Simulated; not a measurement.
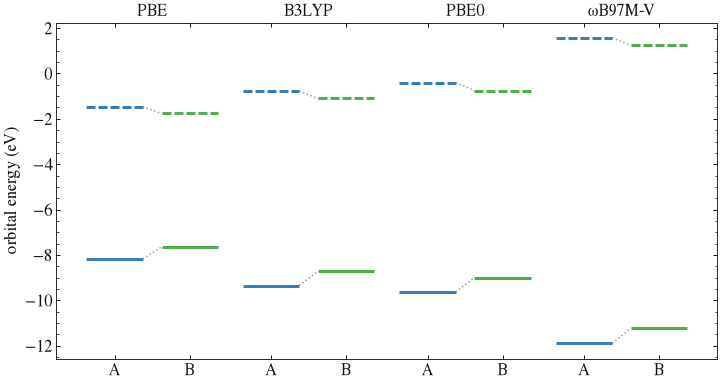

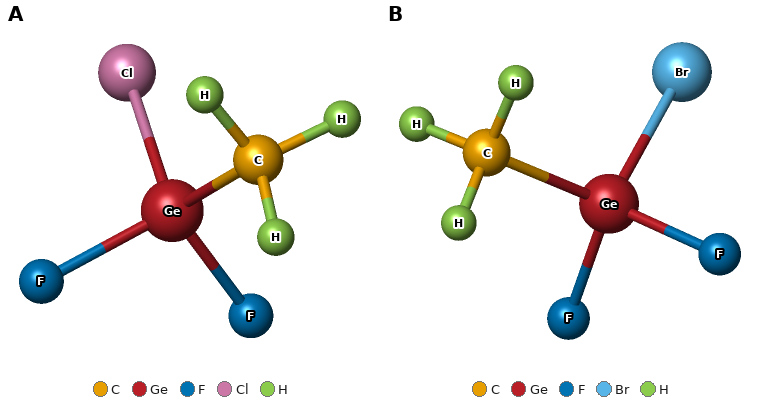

One change: A, CH₃ClF₂Ge (SMILES [CH3][Ge]([F])([F])[Cl]), becomes B, CH₃BrF₂Ge (SMILES [CH3][Ge]([F])([F])[Br]). Cl on Ge is replaced by Br. HOMO (solid) and LUMO (dashed) computed in def2-TZVPP at PBE0-D4/def2-TZVP geometries, both minima by their frequencies, gas phase. Empty levels above zero depend strongly on the basis.

Question: What does the change do to HOMO and LUMO?

Answer: PBE: the HOMO rises by 0.52 eV, the LUMO falls by 0.30 eV, and the separation goes from 6.70 to 5.89 eV. B3LYP: the HOMO rises by 0.63 eV, the LUMO falls by 0.33 eV, and the separation goes from 8.58 to 7.61 eV. PBE0: the HOMO rises by 0.64 eV, the LUMO falls by 0.35 eV, and the separation goes from 9.23 to 8.24 eV. ωB97M-V: the HOMO rises by 0.66 eV, the LUMO falls by 0.34 eV, and the separation goes from 13.47 to 12.47 eV.

Question: Do the functionals agree on the effect?

Answer: They agree on the direction for both levels; the HOMO shift lies between 0.52 and 0.66 eV and the LUMO shift between −0.35 and −0.30 eV, while the separations themselves differ by up to 6.8 eV between functionals.
